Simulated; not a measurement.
# SnB$_{2}$SiH$_{8}$: molecular dynamics (part 5 of 5)

Continued. System: SnB$_{2}$SiH$_{8}$. Method: RKS r2SCAN-D4/def2-SVP. It belongs to a series of runs on one base structure; here: dynamics from the highest image of the converged band.

Geometry of the input (Å):
```
B  -0.6199  1.7211  -0.4908
B  -0.1693  0.5172  0.3812
Si -0.1930  -0.6172  2.0217
Sn 0.6910  -0.4944  -1.5342
H  -1.7195  1.1871  -0.7235
H  -0.3341  2.7333  -1.0648
H  1.2087  -0.5718  2.5501
H  -1.1173  -0.1094  3.0801
H  -0.5300  -2.0472  1.7400
H  0.6447  0.4028  -2.9925
H  -0.1184  -1.9841  -1.7904
H  2.3342  -0.7925  -1.1429
```

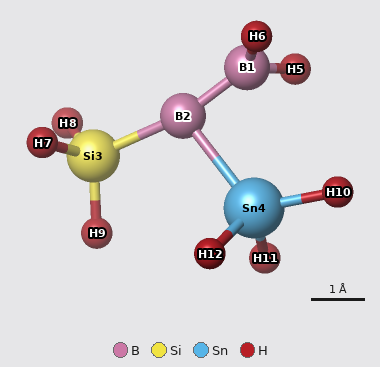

**Figure 1.** The geometry at step 149 of the log (ball-and-stick view, seen at a tilt; atoms are numbered from 1 in the order of the input).

Trajectory as extended XYZ, continued
```
12
Properties=species:S:1:pos:R:3:forces:R:3 step=130 time_fs=65.0 energy=-15186.21543 temperature=54.0
B    -0.5859    1.7501   -0.5990    0.0713   0.1044  -0.0780
B    -0.2327    0.5857    0.3964    0.0797  -0.1012  -0.2491
Si   -0.1375   -0.6595    1.9464   -0.0366  -0.1370  -0.0383
Sn    0.6755   -0.4922   -1.5020    0.0533  -0.0629  -0.2490
H    -1.5965    1.4365   -1.2093   -0.1535   0.0953   0.0406
H    -0.0099    2.7524   -0.9775   -0.0464  -0.2392   0.0933
H     1.0401   -0.1322    2.7205   -0.0165  -0.2002  -0.0367
H    -1.3443   -0.5981    2.8252    0.0035  -0.0013   0.0096
H     0.0657   -2.0958    1.5033    0.0542   0.3414   0.2394
H     0.7041    0.2790   -3.0377   -0.0829   0.0077   0.0678
H    -0.1860   -1.9766   -1.6441   -0.1123   0.1317   0.0083
H     2.2874   -0.9692   -1.2149    0.1862   0.0613   0.1920
12
Properties=species:S:1:pos:R:3:forces:R:3 step=133 time_fs=66.5 energy=-15186.22268 temperature=59.6
B    -0.5880    1.7494   -0.5997    0.0644   0.1323  -0.1251
B    -0.2332    0.5871    0.3939    0.0523  -0.2054  -0.1555
Si   -0.1370   -0.6600    1.9464   -0.0448  -0.0107  -0.0520
Sn    0.6756   -0.4924   -1.5016    0.0354  -0.0207  -0.2446
H    -1.5856    1.4475   -1.2355   -0.1554   0.1071   0.0554
H     0.0033    2.7503   -0.9543   -0.0409  -0.2051   0.0666
H     1.0380   -0.1283    2.7186   -0.0034  -0.1827  -0.0123
H    -1.3458   -0.6090    2.8242    0.0159   0.0003  -0.0004
H     0.0829   -2.0861    1.5035    0.0512   0.2251   0.2053
H     0.6915    0.2710   -3.0394   -0.0613   0.0330   0.0515
H    -0.2031   -1.9627   -1.6506   -0.1087   0.0878   0.0290
H     2.2865   -0.9658   -1.2127    0.1953   0.0391   0.1819
12
Properties=species:S:1:pos:R:3:forces:R:3 step=135 time_fs=67.5 energy=-15186.22870 temperature=64.2
B    -0.5893    1.7491   -0.6003    0.0132   0.0983  -0.1485
B    -0.2335    0.5879    0.3920    0.0309  -0.2686  -0.0973
Si   -0.1366   -0.6604    1.9463   -0.0640   0.1146  -0.0490
Sn    0.6756   -0.4925   -1.5014    0.0508   0.0000  -0.2297
H    -1.5801    1.4560   -1.2523   -0.1317   0.1188   0.0792
H     0.0116    2.7464   -0.9380   -0.0113  -0.1375   0.0333
H     1.0366   -0.1279    2.7171    0.0153  -0.1600   0.0120
H    -1.3466   -0.6162    2.8235    0.0220   0.0028  -0.0062
H     0.0950   -2.0768    1.5061    0.0554   0.0937   0.1617
H     0.6823    0.2660   -3.0399   -0.0441   0.0510   0.0358
H    -0.2158   -1.9523   -1.6547   -0.1042   0.0549   0.0420
H     2.2883   -0.9631   -1.2091    0.1677   0.0319   0.1665
12
Properties=species:S:1:pos:R:3:forces:R:3 step=138 time_fs=69.0 energy=-15186.23468 temperature=68.8
B    -0.5913    1.7488   -0.6015   -0.0983   0.0047  -0.1731
B    -0.2338    0.5886    0.3891   -0.0050  -0.3482  -0.0215
Si   -0.1362   -0.6609    1.9462   -0.0972   0.3228  -0.0341
Sn    0.6756   -0.4926   -1.5011    0.1035   0.0174  -0.1966
H    -1.5742    1.4710   -1.2759   -0.0768   0.1366   0.1245
H     0.0239    2.7384   -0.9130    0.0545  -0.0039  -0.0243
H     1.0348   -0.1301    2.7152    0.0484  -0.1145   0.0533
H    -1.3474   -0.6270    2.8224    0.0252   0.0079  -0.0118
H     0.1142   -2.0617    1.5128    0.0666  -0.1374   0.0800
H     0.6677    0.2595   -3.0401   -0.0153   0.0761   0.0110
H    -0.2367   -1.9358   -1.6600   -0.0910   0.0079   0.0603
H     2.2937   -0.9585   -1.2008    0.0853   0.0306   0.1324
12
Properties=species:S:1:pos:R:3:forces:R:3 step=141 time_fs=70.5 energy=-15186.23568 temperature=69.6
B    -0.5935    1.7486   -0.6030   -0.1898  -0.0748  -0.1850
B    -0.2342    0.5885    0.3861   -0.0430  -0.4051   0.0360
Si   -0.1358   -0.6611    1.9460   -0.1082   0.4837  -0.0212
Sn    0.6757   -0.4927   -1.5007    0.1671   0.0202  -0.1621
H    -1.5699    1.4890   -1.2969   -0.0267   0.1479   0.1617
H     0.0374    2.7303   -0.8886    0.1102   0.1064  -0.0697
H     1.0340   -0.1347    2.7144    0.0732  -0.0646   0.0895
H    -1.3477   -0.6377    2.8211    0.0202   0.0135  -0.0128
H     0.1348   -2.0494    1.5212    0.0715  -0.3287   0.0051
H     0.6529    0.2546   -3.0401    0.0154   0.0950  -0.0080
H    -0.2596   -1.9192   -1.6640   -0.0670  -0.0279   0.0769
H     2.3010   -0.9532   -1.1897   -0.0228   0.0344   0.0895
12
Properties=species:S:1:pos:R:3:forces:R:3 step=144 time_fs=72.0 energy=-15186.23605 temperature=70.0
B    -0.5960    1.7482   -0.6049   -0.1995  -0.0784  -0.1798
B    -0.2346    0.5877    0.3832   -0.0812  -0.4351   0.0720
Si   -0.1355   -0.6609    1.9459   -0.0671   0.5211  -0.0247
Sn    0.6758   -0.4928   -1.5005    0.2113   0.0141  -0.1383
H    -1.5663    1.5101   -1.3144   -0.0062   0.1477   0.1718
H     0.0532    2.7243   -0.8656    0.1172   0.1330  -0.0867
H     1.0348   -0.1407    2.7155    0.0745  -0.0204   0.1091
H    -1.3476   -0.6480    2.8195    0.0084   0.0185  -0.0099
H     0.1569   -2.0440    1.5298    0.0530  -0.3934  -0.0350
H     0.6383    0.2517   -3.0401    0.0460   0.1042  -0.0144
H    -0.2838   -1.9031   -1.6664   -0.0309  -0.0471   0.0911
H     2.3077   -0.9472   -1.1766   -0.1254   0.0359   0.0447
12
Properties=species:S:1:pos:R:3:forces:R:3 step=146 time_fs=73.0 energy=-15186.23766 temperature=71.2
B    -0.5979    1.7478   -0.6064   -0.1488  -0.0312  -0.1622
B    -0.2350    0.5866    0.3814   -0.1064  -0.4386   0.0826
Si   -0.1353   -0.6606    1.9457   -0.0034   0.4619  -0.0370
Sn    0.6759   -0.4929   -1.5003    0.2181   0.0087  -0.1323
H    -1.5640    1.5259   -1.3241   -0.0137   0.1407   0.1594
H     0.0652    2.7219   -0.8513    0.0873   0.0958  -0.0822
H     1.0362   -0.1451    2.7175    0.0586   0.0023   0.1096
H    -1.3474   -0.6547    2.8183   -0.0015   0.0214  -0.0070
H     0.1723   -2.0451    1.5352    0.0222  -0.3473  -0.0365
H     0.6292    0.2510   -3.0404    0.0654   0.1042  -0.0102
H    -0.3004   -1.8929   -1.6669   -0.0007  -0.0505   0.0989
H     2.3109   -0.9427   -1.1673   -0.1772   0.0325   0.0169
12
Properties=species:S:1:pos:R:3:forces:R:3 step=149 time_fs=74.5 energy=-15186.24007 temperature=73.0
B    -0.6010    1.7472   -0.6089   -0.0081   0.0832  -0.1079
B    -0.2358    0.5844    0.3787   -0.1444  -0.4177   0.0771
Si   -0.1350   -0.6598    1.9455    0.1368   0.2739  -0.0596
Sn    0.6761   -0.4930   -1.5001    0.1851   0.0047  -0.1395
H    -1.5608    1.5522   -1.3358   -0.0498   0.1226   0.1173
H     0.0845    2.7197   -0.8313    0.0058  -0.0145  -0.0626
H     1.0392   -0.1515    2.7225    0.0119   0.0253   0.0919
H    -1.3471   -0.6643    2.8164   -0.0155   0.0250  -0.0037
H     0.1956   -2.0525    1.5426   -0.0483  -0.1713  -0.0097
H     0.6166    0.2519   -3.0408    0.0922   0.0958   0.0074
H    -0.3252   -1.8785   -1.6658    0.0502  -0.0451   0.1068
H     2.3123   -0.9355   -1.1531   -0.2159   0.0180  -0.0175
12
Properties=species:S:1:pos:R:3:forces:R:3 step=152 time_fs=76.0 energy=-15186.23836 temperature=71.7
B    -0.6041    1.7468   -0.6115    0.1509   0.1871  -0.0227
B    -0.2369    0.5812    0.3762   -0.1839  -0.3664   0.0465
Si   -0.1347   -0.6588    1.9453    0.2972   0.0392  -0.0688
Sn    0.6763   -0.4932   -1.4999    0.1000   0.0114  -0.1628
H    -1.5588    1.5811   -1.3450   -0.0935   0.0999   0.0651
H     0.1039    2.7173   -0.8126   -0.0817  -0.1310  -0.0434
H     1.0425   -0.1573    2.7294   -0.0501   0.0386   0.0591
H    -1.3472   -0.6734    2.8144   -0.0245   0.0286  -0.0045
H     0.2179   -2.0635    1.5499   -0.1309   0.0553   0.0290
H     0.6061    0.2548   -3.0411    0.1150   0.0798   0.0334
H    -0.3489   -1.8651   -1.6625    0.1020  -0.0341   0.1091
H     2.3092   -0.9279   -1.1392   -0.2006  -0.0085  -0.0400
12
Properties=species:S:1:pos:R:3:forces:R:3 step=154 time_fs=77.0 energy=-15186.23474 temperature=68.9
B    -0.6060    1.7468   -0.6134    0.2304   0.2201   0.0428
B    -0.2378    0.5787    0.3746   -0.2112  -0.3177   0.0141
Si   -0.1343   -0.6581    1.9451    0.3927  -0.1020  -0.0602
Sn    0.6765   -0.4932   -1.4998    0.0195   0.0239  -0.1834
H    -1.5584    1.6016   -1.3503   -0.1113   0.0844   0.0378
H     0.1159    2.7142   -0.8007   -0.1218  -0.1817  -0.0371
H     1.0442   -0.1608    2.7348   -0.0906   0.0454   0.0348
H    -1.3475   -0.6791    2.8130   -0.0263   0.0316  -0.0082
H     0.2313   -2.0705    1.5550   -0.1808   0.1893   0.0488
H     0.6004    0.2577   -3.0410    0.1276   0.0669   0.0514
H    -0.3636   -1.8566   -1.6590    0.1331  -0.0282   0.1069
H     2.3048   -0.9229   -1.1304   -0.1613  -0.0321  -0.0476
12
Properties=species:S:1:pos:R:3:forces:R:3 step=157 time_fs=78.5 energy=-15186.22878 temperature=64.3
B    -0.6085    1.7470   -0.6160    0.2705   0.1947   0.1366
B    -0.2395    0.5745    0.3722   -0.2530  -0.2292  -0.0468
Si   -0.1335   -0.6571    1.9447    0.4901  -0.2485  -0.0239
Sn    0.6767   -0.4934   -1.4996   -0.1217   0.0547  -0.2145
H    -1.5599    1.6337   -1.3576   -0.1030   0.0614   0.0237
H     0.1318    2.7063   -0.7835   -0.1337  -0.1923  -0.0402
H     1.0450   -0.1652    2.7434   -0.1366   0.0579   0.0037
H    -1.3485   -0.6871    2.8107   -0.0227   0.0375  -0.0185
H     0.2481   -2.0773    1.5636   -0.2330   0.3166   0.0579
H     0.5942    0.2632   -3.0398    0.1421   0.0474   0.0730
H    -0.3831   -1.8443   -1.6518    0.1695  -0.0272   0.0977
H     2.2953   -0.9160   -1.1181   -0.0686  -0.0731  -0.0487
12
Properties=species:S:1:pos:R:3:forces:R:3 step=160 time_fs=80.0 energy=-15186.22548 temperature=61.8
B    -0.6104    1.7476   -0.6184    0.2064   0.0891   0.2098
B    -0.2417    0.5698    0.3697   -0.2925  -0.1314  -0.1130
Si   -0.1323   -0.6564    1.9444    0.5132  -0.2917   0.0339
Sn    0.6769   -0.4935   -1.4995   -0.2616   0.0960  -0.2361
H    -1.5636    1.6673   -1.3643   -0.0495   0.0368   0.0457
H     0.1450    2.6944   -0.7672   -0.0843  -0.1247  -0.0544
H     1.0429   -0.1683    2.7521   -0.1533   0.0769  -0.0126
H    -1.3499   -0.6943    2.8081   -0.0142   0.0454  -0.0324
H     0.2599   -2.0775    1.5734   -0.2475   0.3276   0.0371
H     0.5910    0.2697   -3.0370    0.1510   0.0310   0.0817
H    -0.3991   -1.8326   -1.6425    0.1892  -0.0400   0.0814
H     2.2844   -0.9108   -1.1068    0.0431  -0.1149  -0.0411
12
Properties=species:S:1:pos:R:3:forces:R:3 step=163 time_fs=81.5 energy=-15186.22467 temperature=61.1
B    -0.6120    1.7484   -0.6203    0.0747  -0.0535   0.2603
B    -0.2445    0.5648    0.3670   -0.3250  -0.0354  -0.1730
Si   -0.1307   -0.6558    1.9441    0.4595  -0.2274   0.1011
Sn    0.6771   -0.4935   -1.4994   -0.3672   0.1391  -0.2381
H    -1.5682    1.7016   -1.3700    0.0291   0.0078   0.0880
H     0.1563    2.6800   -0.7520    0.0056  -0.0114  -0.0710
H     1.0375   -0.1697    2.7606   -0.1370   0.1028  -0.0107
H    -1.3517   -0.7006    2.8047   -0.0057   0.0547  -0.0462
H     0.2664   -2.0709    1.5839   -0.2209   0.2202  -0.0111
H     0.5911    0.2770   -3.0325    0.1545   0.0199   0.0736
H    -0.4109   -1.8218   -1.6315    0.1904  -0.0677   0.0590
H     2.2745   -0.9080   -1.0964    0.1419  -0.1490  -0.0317
12
Properties=species:S:1:pos:R:3:forces:R:3 step=165 time_fs=82.5 energy=-15186.22430 temperature=60.8
B    -0.6129    1.7489   -0.6214   -0.0151  -0.1382   0.2856
B    -0.2468    0.5614    0.3650   -0.3400   0.0226  -0.2044
Si   -0.1295   -0.6556    1.9439    0.3889  -0.1339   0.1447
Sn    0.6771   -0.4936   -1.4994   -0.4041   0.1632  -0.2255
H    -1.5711    1.7246   -1.3728    0.0788  -0.0142   0.1141
H     0.1639    2.6700   -0.7428    0.0670   0.0620  -0.0784
H     1.0323   -0.1695    2.7661   -0.1106   0.1220  -0.0007
H    -1.3529   -0.7041    2.8019   -0.0024   0.0611  -0.0534
H     0.2681   -2.0637    1.5909   -0.1831   0.0957  -0.0536
H     0.5930    0.2820   -3.0286    0.1540   0.0156   0.0587
H    -0.4166   -1.8154   -1.6234    0.1819  -0.0927   0.0413
H     2.2694   -0.9078   -1.0899    0.1848  -0.1632  -0.0284
12
Properties=species:S:1:pos:R:3:forces:R:3 step=168 time_fs=84.0 energy=-15186.22323 temperature=60.0
B    -0.6143    1.7494   -0.6224   -0.0961  -0.2057   0.3194
B    -0.2507    0.5564    0.3616   -0.3492   0.0949  -0.2323
Si   -0.1273   -0.6552    1.9437    0.2551   0.0480   0.1987
Sn    0.6772   -0.4936   -1.4994   -0.3981   0.1845  -0.1850
H    -1.5739    1.7587   -1.3749    0.1257  -0.0486   0.1317
H     0.1765    2.6563   -0.7303    0.1247   0.1258  -0.0784
H     1.0226   -0.1669    2.7744   -0.0577   0.1481   0.0207
H    -1.3548   -0.7082    2.7968   -0.0037   0.0696  -0.0589
H     0.2674   -2.0516    1.6002   -0.1082  -0.1273  -0.1207
H     0.5986    0.2899   -3.0218    0.1495   0.0129   0.0254
H    -0.4218   -1.8075   -1.6106    0.1593  -0.1347   0.0118
H     2.2651   -0.9106   -1.0806    0.1985  -0.1676  -0.0324
```

Results in brief

```json
{"quantity": "outcome", "value": "finished"}
{"quantity": "mean temperature over the second half", "value": "65 K"}
{"quantity": "trajectory", "value": "168 steps, 84 fs"}
{"quantity": "ensemble", "value": "nve"}
{"quantity": "temperature in the input", "value": "100.0 K"}
{"quantity": "time step", "value": "0.5 fs"}
{"quantity": "potential energy (last step)", "value": "−15186.2232 eV"}
{"quantity": "mean-field energy (last step)", "value": "−15186.1557 eV"}
{"quantity": "largest force (length of the vector) (last step)", "value": "0.476 eV/Å"}
{"quantity": "hardware", "value": "2 threads of Intel Xeon @ 2.50GHz (Skylake/Cascade Lake), 16 GiB of memory available, shared host"}
{"quantity": "wall time", "value": "9.3 min (CPU time 18 min)"}
{"quantity": "peak memory", "value": "0.2 GiB"}
```

Remarks

So short a trajectory is not equilibrated.
